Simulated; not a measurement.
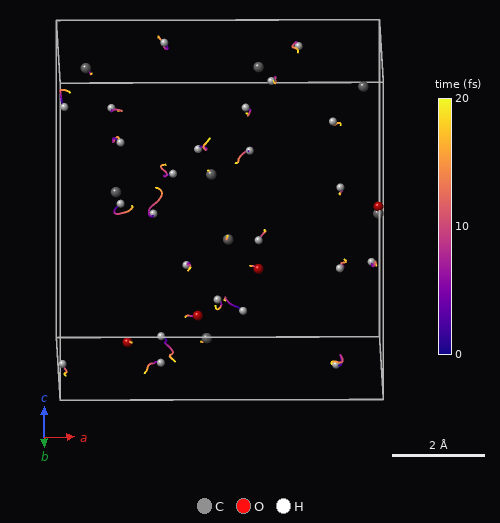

First-principles dynamics of a periodic cell with 4 CH3CH2OH at 0.876 g/cm³, 20 fs long. Lines trace each atom's path, coloured by time; spheres stand at the starting positions. Seen from a free direction in the simulation cell.

Method: DFT r2SCAN, scalar-relativistic, plane waves, PAW. Set-up: plane-wave cutoff 500 eV; k-point mesh 1 × 1 × 1; Fermi-Dirac smearing 0.02 eV; low-accuracy preset; Langevin thermostat (NVT); set temperature 1000 K; time step 0.5 fs; friction 0.02 per fs.

The input:
```yaml
accuracy: low
crystal:
  lattice:
    - [7.041925, 0.0, 0.0]
    - [0.0, 7.041925, 0.0]
    - [0.0, 0.0, 7.041925]
  atoms:
    - { symbol: C, position: [0.47066567, 0.75154597, 0.6617622] }
    - { symbol: C, position: [0.52306031, 0.7392513, 0.45423095] }
    - { symbol: O, position: [0.61471583, 0.91068021, 0.39519355] }
    - { symbol: H, position: [0.56675717, 0.94491295, 0.2696471] }
    - { symbol: H, position: [0.61876897, 0.61867826, 0.42775019] }
    - { symbol: H, position: [0.39394754, 0.72008876, 0.37010522] }
    - { symbol: H, position: [0.43148409, 0.61106594, 0.71406455] }
    - { symbol: H, position: [0.58885252, 0.80363174, 0.74667232] }
    - { symbol: H, position: [0.35111607, 0.84748038, 0.68337119] }
    - { symbol: C, position: [0.18125292, 0.27225986, 0.51210783] }
    - { symbol: C, position: [-0.00613442, 0.20656418, 0.4300058] }
    - { symbol: O, position: [-0.00329257, 0.00653633, 0.4123528] }
    - { symbol: H, position: [-0.13412634, -0.03839824, 0.40644559] }
    - { symbol: H, position: [-0.12404152, 0.25208642, 0.5213175] }
    - { symbol: H, position: [-0.02771465, 0.2742056, 0.29044445] }
    - { symbol: H, position: [0.193926, 0.42640437, 0.50585671] }
    - { symbol: H, position: [0.19597051, 0.22526766, 0.65923247] }
    - { symbol: H, position: [0.2980395, 0.20973284, 0.43158425] }
    - { symbol: C, position: [0.62301931, 0.23009988, 0.89704697] }
    - { symbol: C, position: [0.46307321, 0.20408563, 1.03754636] }
    - { symbol: O, position: [0.43776386, 0.00493559, 1.0689902] }
    - { symbol: H, position: [0.31179675, -0.02584471, 1.11223338] }
    - { symbol: H, position: [0.49574155, 0.27432708, 1.1728486] }
    - { symbol: H, position: [0.33090948, 0.26409014, 0.98125047] }
    - { symbol: H, position: [0.66089907, 0.37979938, 0.88251676] }
    - { symbol: H, position: [0.74803413, 0.1532754, 0.94777677] }
    - { symbol: H, position: [0.58375582, 0.17380796, 0.75815758] }
    - { symbol: C, position: [-0.0587178, 0.74702368, 0.93706085] }
    - { symbol: C, position: [0.08432607, 0.59106484, 0.9661456] }
    - { symbol: O, position: [0.21283083, 0.64547284, 1.11213517] }
    - { symbol: H, position: [0.31785083, 0.55780167, 1.11363846] }
    - { symbol: H, position: [0.01378435, 0.45820016, 1.00737891] }
    - { symbol: H, position: [0.16357027, 0.56541648, 0.83528887] }
    - { symbol: H, position: [-0.15252151, 0.71016758, 0.8197789] }
    - { symbol: H, position: [-0.14363788, 0.77043664, 1.06466329] }
    - { symbol: H, position: [0.01439358, 0.87891144, 0.90066349] }
basis:
  ecutwfc: 500.0
kpoints:
  mp_grid: { grid: [1, 1, 1] }
hamiltonian:
  xc: r2scan
scf:
  occupations: { method: fermi_dirac, width: 0.02 }
  lower_state_search: "off"
md:
  timestep: 0.5
  n_steps: 40
  ensemble: nvt_langevin
  temperature: 1000.0
  initial_velocities: maxwell_boltzmann
  seed: 562713
  friction: 0.02
```

Command:
```bash
dft run input.yaml --threads 1 --pin off --max-ram 3072MiB --backend cpu --events-out ev --progress --plain --runs-dir out
```

Question: Describe the motion.

Answer: In the second half of the run the atoms are, in the root-mean-square, this far from where they began (common drift taken out): H 0.30 Å, O 0.17 Å, C 0.12 Å. The heavy atoms stay within a fraction of a molecule's size of their starting places; so short a run doesn't tell a liquid from a solid.

Limits of the set-up: the program's low-accuracy preset was used; the periodic images lie only 7.0 Å apart, so the values are limited by the cell's size.

Cost: the r2SCAN dynamics run behind this (36 atoms in its input) took 10 min (wall time) on one thread of Arm Neoverse V2, with a peak memory of 0.69 GiB. The host was shared, so the time is rough. The program was a development build.
